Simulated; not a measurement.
The system is BeInCl3 (model cell, started as cubic perovskite with Be in the octahedra), space group R3m.

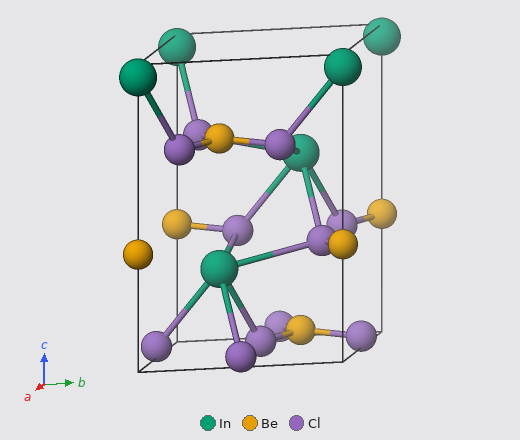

The structure (indium teal, beryllium orange, chlorine purple). Bonds to atoms that aren't drawn are left out. Some periodic images of atoms are drawn too.

Symmetry: R3m, No. 160, trigonal system. Conventional cell: a = 6.743 Å, b = 6.743 Å, c = 9.636 Å, α = 90.00°, β = 90.00°, γ = 120.00°. Nearest to In lie 3 Cl at 3.18 Å. Nearest to Be lie 3 Cl at 1.92 Å. Nearest to Cl lie 1 Be at 1.92 Å and 1 In at 3.18 Å. Farther neighbours and most contacts between anions are not listed.

```
In Be Cl
1.0
     3.37151    1.94654    3.21214
    -3.37151    1.94654    3.21214
     0.00000   -3.89308    3.21214
In Be Cl
1 1 3
Direct
  0.95870 0.95870 0.95870
  0.38269 0.38269 0.38269
  0.53137 0.04055 0.53137
  0.04055 0.53137 0.53137
  0.53137 0.53137 0.04055
```

Level of theory: DFT PBEsol, scalar-relativistic, plane waves, PAW; PAW set soft_1. Run with cutoff 420 eV, 6×6×6 k-mesh, fixed occupations, PAW set soft 1. An optical mode within 15 cm⁻¹ of zero is at the mercy of small errors in the force constants, and even its sign is uncertain. The PAW files were made for PBE and serve the other functionals too. The starting cell was built on a prototype and not taken from a measurement, so the phase need not exist.

Q: Give the Born charge (rows field, columns displacement) at this level of theory.

Neutrality makes the Born charges add up to zero. The most electronegative element, Cl, alone carries negative charge. Symmetry leaves 3 kinds of site among the 5 atoms, and equivalent atoms share their principal values. Mean Born charge (rows field, columns displacement): In1 1.99, Be2 1.70, Cl3 -1.23 e.

Born charge (rows field, columns displacement) (e), principal values of the symmetric part by kind of site:

| atom | atoms with these values | low | middle | high | mean |
| --- | --- | --- | --- | --- | --- |
| In1 | 1 | 1.71 | 2.14 | 2.14 | 1.99 |
| Be2 | 1 | 0.70 | 2.20 | 2.20 | 1.70 |
| Cl3 | 3 | -1.75 | -1.19 | -0.76 | -1.23 |

In full for Cl3:

```
-1.57  0.22 -0.18
 0.22 -1.31  0.10
-0.18  0.10 -0.80
```

The run (DFPT phonons, PBEsol, BeInCl3, 5 atoms, k-mesh 6×6×6, cutoff 420 eV) took 27 s on 8 threads of Intel Xeon Platinum 8581C at 2.30GHz (Emerald Rapids), shared host.

[Logs are printed without paths, hosts, clocks, repeated set-up lines and the standing remarks that a program may print on its own settings, such as how far it seeks lower states.]

[Hosts, paths, dates, database ids (printed as entryN), source tags and the programs' standing remarks are cut or masked in the printed files.]
